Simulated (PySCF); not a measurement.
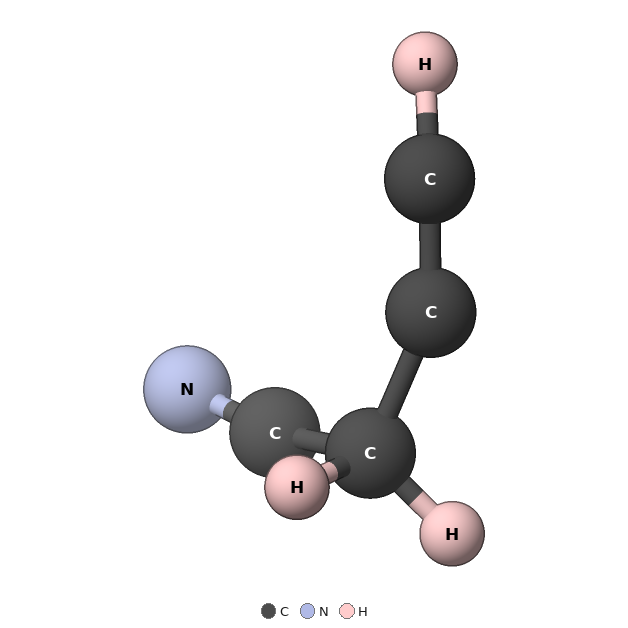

Geometry: a frame of a GFN2-xTB molecular-dynamics simulation, not a minimum. Properties computed with PBE0/def2-SVPD, gas phase (PySCF 2.14.0). Excitations: vertical, linear response.

### What is the mean static polarisability?

47.6 bohr³.

### What is the HOMO–LUMO gap?

7.35 eV.

### Estimate the HOMO energy (Kohn–Sham orbital).

−8.43 eV.

### Estimate the lowest vertical singlet excitation.

5.37 eV.

Timing: the TDDFT PBE0/def2-SVPD run behind this (8 atoms in its input) took 4 s of wall time on one thread of Intel Xeon 6975P-C, with a peak memory of 0.56 GiB. The host was shared with other jobs, which can slow a run.
